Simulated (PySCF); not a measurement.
**C2F2O2: excited-state calculation**

C2F2O2 (Oxalyl fluoride), SMILES O=C(F)C(=O)F, computed with TDDFT PBE0/def2-SVP, vertical, gas phase, core orbitals frozen in the response (PySCF 2.14.0).

The geometry comes from this level: PBE0-D3(BJ)/def2-SVP.

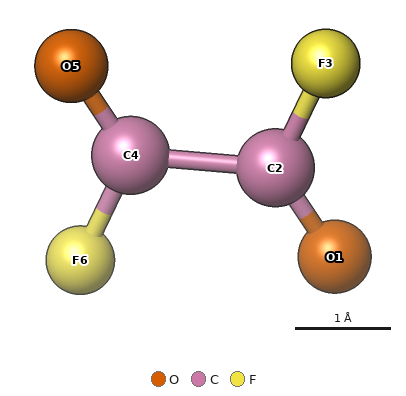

**Figure 1.** The structure (ball-and-stick view, seen at a tilt; atoms are numbered from 1 in the order of the input).

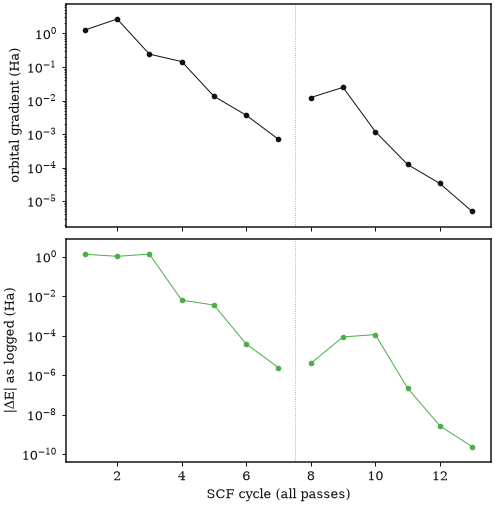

**Figure 2.** Convergence of the self-consistent field: orbital gradient and size of the energy change against the SCF cycle. The dotted line marks the change from a coarse to the final integration grid. The first 7 cycles use a coarse grid, the final grid takes over at cycle 8, and the field converges after 13 cycles in all.

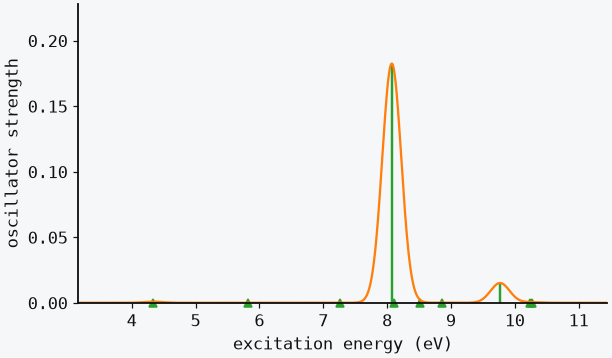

**Figure 3.** Computed excitations as sticks (degenerate states added up, dark ones marked on the axis), with a Gaussian envelope of 0.35 eV full width at half maximum, scaled to the tallest. Of the 10 states the lowest lies at 4.34 eV (f = 0.001); the strongest line is at 8.07 eV, or 154 nm (f = 0.182).

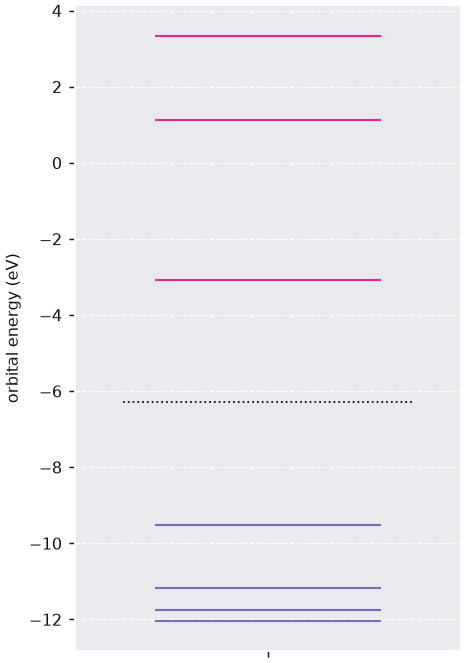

**Figure 4.** Orbital energies near the frontier; the dotted line parts filled from empty levels, and levels within 0.02 eV of each other stand side by side. Highest filled −9.51 eV, lowest empty −3.07 eV, 6.44 eV apart.

The input that produced these results follows, with the program's output.

**Input**
```
{"job": {"kind": "uv", "xc": "PBE0", "basis": "def2-SVP"}, "charge": 0, "multiplicity": 1}
O     -1.360164    -0.864738    -0.659736
C     -0.755611    -0.025665    -0.095978
F     -1.306398     1.022232     0.479579
C      0.763248     0.016152     0.081648
O      1.368298     0.846763     0.657378
F      1.314501    -1.024179    -0.506884
```

The first line tells a small driver script what to run in PySCF; the rest is the geometry in Å.

Command:
```bash
OMP_NUM_THREADS=1 python <driver script> task.json out
```

**Output**
```
coarse grid: 6520 points
cycle   1  E = -425.2057447925  dE =  1.325e+00  |g| = 1.265e+00  |ddm| = 2.929e+00
cycle   2  E = -424.1641678315  dE =  1.042e+00  |g| = 2.701e+00  |ddm| = 2.602e+00
cycle   3  E = -425.5069860309  dE = -1.343e+00  |g| = 2.416e-01  |ddm| = 1.871e+00
cycle   4  E = -425.5132569461  dE = -6.271e-03  |g| = 1.453e-01  |ddm| = 2.532e-01
cycle   5  E = -425.5167974782  dE = -3.541e-03  |g| = 1.337e-02  |ddm| = 9.219e-02
cycle   6  E = -425.5168351603  dE = -3.768e-05  |g| = 3.634e-03  |ddm| = 1.233e-02
cycle   7  E = -425.5168375522  dE = -2.392e-06  |g| = 6.958e-04  |ddm| = 2.728e-03
final grid: 68040 points
cycle   8  E = -425.5855885373  dE =  3.942e-06  |g| = 1.226e-02  |ddm| = 1.624e-02
cycle   9  E = -425.5855026351  dE =  8.590e-05  |g| = 2.471e-02  |ddm| = 2.326e-02
cycle  10  E = -425.5856159620  dE = -1.133e-04  |g| = 1.180e-03  |ddm| = 1.594e-02
cycle  11  E = -425.5856161820  dE = -2.200e-07  |g| = 1.236e-04  |ddm| = 7.909e-04
cycle  12  E = -425.5856161847  dE = -2.704e-09  |g| = 3.352e-05  |ddm| = 1.249e-04
cycle  13  E = -425.5856161850  dE = -2.402e-10  |g| = 4.901e-06  |ddm| = 3.074e-05
converged SCF energy = -425.5856161850

Static polarisability (au): isotropic 22.907, principal 14.088 22.088 32.544

Singlet excitations
state   eV       nm        f      main configurations
  1   4.3409    285.6   0.00090   H->L 0.99
  2   5.8252    212.8   0.00000   H-1->L 0.94
  3   7.2611    170.8   0.00005   H-4->L 0.99
  4   8.0732    153.6   0.18243   H-2->L 0.93
  5   8.1114    152.9   0.00032   H-3->L 0.95
  6   8.5204    145.5   0.00006   H->L+1 0.58, H-5->L 0.37
  7   8.8578    140.0   0.00007   H-5->L 0.61, H->L+1 0.36
  8   9.7693    126.9   0.01510   H-6->L 0.96
  9  10.2431    121.0   0.00045   H-1->L+1 0.95
 10  10.2760    120.7   0.00003   H-8->L 0.98

Triplet excitations (Tamm-Dancoff, eV): 3.6988 5.2611 5.4715 5.8963
```

**Summary**

- outcome: converged
- total energy: −425.585616 hartree
- HOMO: −9.51 eV
- LUMO: −3.07 eV
- dipole moment: 0.01 D
- mean polarisability: 22.91 a.u.
- lowest singlet excitation: 4.34 eV
- hardware: 1 CPU thread, shared host
- wall time: 3.8 s
- peak memory: 0.43 GiB

Hardware: one thread of AMD EPYC 7R43. The machine was shared with other jobs.
